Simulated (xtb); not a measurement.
# SiH2ICl (SMILES Cl[SiH2]I): GFN2-xTB

Aim: the vertical singlet–triplet gap of SiH2ICl at GFN2-xTB, from 2 runs. 

The results are computed with xtb 6.7.1.

6 further runs of the same task are left out: 2 that didn't finish, 4 set aside as unsound or not needed.

## (1) The system as given

The species is SiH2ICl (5 atoms), meant as a singlet with charge 0. As SMILES, `Cl[SiH2]I`. The shape is that of a PBE0-D4/def2-TZVP optimisation.

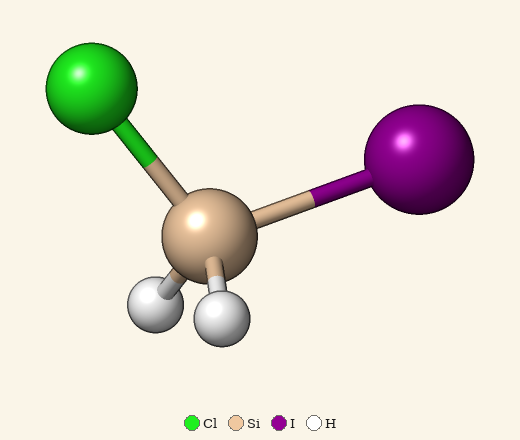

The structure, seen from a chosen angle (chlorine green, silicon light orange, iodine purple, hydrogen white).

## (2) Energy and gradient at GFN2-xTB

struc.xyz

```xyz
5

Cl    -1.72600     0.44510    -0.89460
Si    -0.01520     0.07030     0.15860
I      1.53370    -1.25780    -1.15520
H     -0.37150    -0.69170     1.37240
H      0.62900     1.36040     0.47740
```

Command:

```
$ xtb struc.xyz --uhf 0 --gfn2 --json --grad | tee run.log
```

The program printed:

```text
* xtb version 6.7.1
[...]
          :  # basis functions                  32          :
[...]
          :  # electrons                        20          :
[...]
          :  Hamiltonian                  GFN2-xTB          :
[...]
          :  net charge                          0          :
          :  unpaired electrons                  0          :
[...]
   *** convergence criteria satisfied after 16 iterations ***
[...]
         ::                     SUMMARY                     ::
         :::::::::::::::::::::::::::::::::::::::::::::::::::::
         :: total energy             -11.203951895531 Eh    ::
         :: gradient norm              0.028909227660 Eh/a0 ::
         :: HOMO-LUMO gap              5.618086505262 eV    ::
         ::.................................................::
         :: SCC energy               -11.237351357219 Eh    ::
         :: -> isotropic ES            0.022736998287 Eh    ::
         :: -> anisotropic ES         -0.006111444683 Eh    ::
         :: -> anisotropic XC         -0.009647596710 Eh    ::
         :: -> dispersion             -0.003927413713 Eh    ::
         :: repulsion energy           0.033399461688 Eh    ::
         :: add. restraining           0.000000000000 Eh    ::
         :: total charge              -0.000000000000 e     ::
         :::::::::::::::::::::::::::::::::::::::::::::::::::::
[...]
        10        2.0000           -0.4333935             -11.7932 (HOMO)
        11                         -0.2269326              -6.1752 (LUMO)
[...]
     #   Z          covCN         q      C6AA      α(0)
     1  17          0.820    -0.262   107.377    15.852
     2  14          3.499     0.516   100.232    19.376
     3  53          0.883    -0.134   381.732    33.728
     4   1          0.914    -0.060     4.352     3.263
     5   1          0.914    -0.060     4.352     3.263
[...]
     #   Z sym  total        # sym  WBO       # sym  WBO       # sym  WBO
 ---------------------------------------------------------------------------
     1  17      1.185 --     2      1.083
     2  14      3.951 --     3      1.116     1      1.083     5      0.876
                             4      0.876
     3  53      1.237 --     2      1.116
     4   1      0.996 --     2      0.876
     5   1      0.996 --     2      0.876
 ---------------------------------------------------------------------------
[...]
molecular dipole:
                 x           y           z       tot (Debye)
 q only:        0.421       0.091       0.679
   full:       -1.003       1.016       1.208       4.752
molecular quadrupole (traceless):
[...]
          | TOTAL ENERGY              -11.203951895531 Eh   |
          | GRADIENT NORM               0.028909227660 Eh/α |
          | HOMO-LUMO GAP               5.618086505262 eV   |
           -------------------------------------------------
[...]
```

Standard error:

```text
normal termination of xtb
```

Run time: 0.026 s. Hardware: 1 thread of Arm Neoverse V1, shared host.

## (3) The triplet, same level

geo.gen

```
5 C
 Cl Si I H
   1  1     -1.72600000      0.44510000     -0.89460000
   2  2     -0.01520000      0.07030000      0.15860000
   3  3      1.53370000     -1.25780000     -1.15520000
   4  4     -0.37150000     -0.69170000      1.37240000
   5  4      0.62900000      1.36040000      0.47740000
```

Command:

```
$ xtb geo.gen --cma --gfn 2 --grad --chrg 0 -u 2 > run.log
```

The program printed:

```text
* xtb version 6.7.1
[...]
          :  # basis functions                  32          :
[...]
          :  # electrons                        20          :
[...]
          :  Hamiltonian                  GFN2-xTB          :
[...]
          :  net charge                          0          :
          :  unpaired electrons                  2          :
[...]
   *** convergence criteria satisfied after 30 iterations ***
[...]
         ::                     SUMMARY                     ::
         :::::::::::::::::::::::::::::::::::::::::::::::::::::
         :: total energy             -10.985156300065 Eh    ::
         :: gradient norm              0.109806295706 Eh/a0 ::
         :: HOMO-LUMO gap              0.507821857942 eV    ::
         ::.................................................::
         :: SCC energy               -11.018555761753 Eh    ::
         :: -> isotropic ES            0.012468960715 Eh    ::
         :: -> anisotropic ES         -0.003788361497 Eh    ::
         :: -> anisotropic XC         -0.009736060349 Eh    ::
         :: -> dispersion             -0.003670424180 Eh    ::
         :: repulsion energy           0.033399461688 Eh    ::
         :: add. restraining           0.000000000000 Eh    ::
         :: total charge              -0.000000000001 e     ::
         :::::::::::::::::::::::::::::::::::::::::::::::::::::
[...]
        11        0.9999           -0.2014246              -5.4810 (HOMO)
        12        0.0001           -0.1827625              -4.9732 (LUMO)
[...]
     #   Z          covCN         q      C6AA      α(0)
     1  17          0.820    -0.260   107.337    15.849
     2  14          3.499     0.321   105.301    19.860
     3  53          0.883    -0.070   376.946    33.516
     4   1          0.914     0.005     2.982     2.701
     5   1          0.914     0.005     2.982     2.701
[...]
     #   Z sym  total        # sym  WBO       # sym  WBO       # sym  WBO
 ---------------------------------------------------------------------------
     1  17      1.114 --     2      0.874     3      0.124
     2  14      3.393 --     3      1.001     1      0.874     4      0.759
                             5      0.759
     3  53      1.322 --     2      1.001     1      0.124
     4   1      0.937 --     2      0.759
     5   1      0.937 --     2      0.759
 ---------------------------------------------------------------------------
[...]
molecular dipole:
                 x           y           z       tot (Debye)
 q only:       -0.211      -0.928      -0.000
   full:       -0.970      -0.198       0.000       2.517
molecular quadrupole (traceless):
[...]
          | TOTAL ENERGY              -10.985156300065 Eh   |
          | GRADIENT NORM               0.109806295706 Eh/α |
          | HOMO-LUMO GAP               0.507821857942 eV   |
           -------------------------------------------------
[...]
```

Standard error:

```text
normal termination of xtb
```

Run time: 0.03 s. Hardware: 1 thread of Arm Neoverse V1, shared host.

## (4) Results

Level: GFN2-xTB.

```
                                        quantity          value
                           singlet: total energy   -11.20395 Eh
                          singlet: dipole moment         4.75 D
                            singlet: HOMO energy      -11.79 eV
                            singlet: LUMO energy       -6.18 eV
                          singlet: HOMO–LUMO gap        5.62 eV
                      singlet: dispersion energy  -10.31 kJ/mol
               singlet: largest force on an atom     1.135 eV/Å
         singlet: mean polarisability (D4 model)     75.5 bohr³
                           triplet: total energy   -10.98516 Eh
                          triplet: dipole moment         2.52 D
            triplet: HOMO energy (partly filled)       -5.48 eV
                            triplet: LUMO energy       -4.97 eV
                      triplet: dispersion energy   -9.64 kJ/mol
               triplet: largest force on an atom     4.006 eV/Å
         triplet: mean polarisability (D4 model)     74.6 bohr³
vertical energy of the triplet above the singlet       5.954 eV
```

In words: The method runs without spin polarisation, so open shells lack the exchange term that lowers high spin: such gaps come out too high and can have the wrong sign. The largest force (singlet) is 1.13 eV/Å: the shape isn't a stationary point for this species at this level. At this shape the triplet lies 5.95 eV (137 kcal/mol) above the singlet. Mulliken charges (singlet) run from -0.26 on Cl1 to +0.52 on Si2. Mulliken charges (triplet) run from -0.26 on Cl1 to +0.32 on Si2.
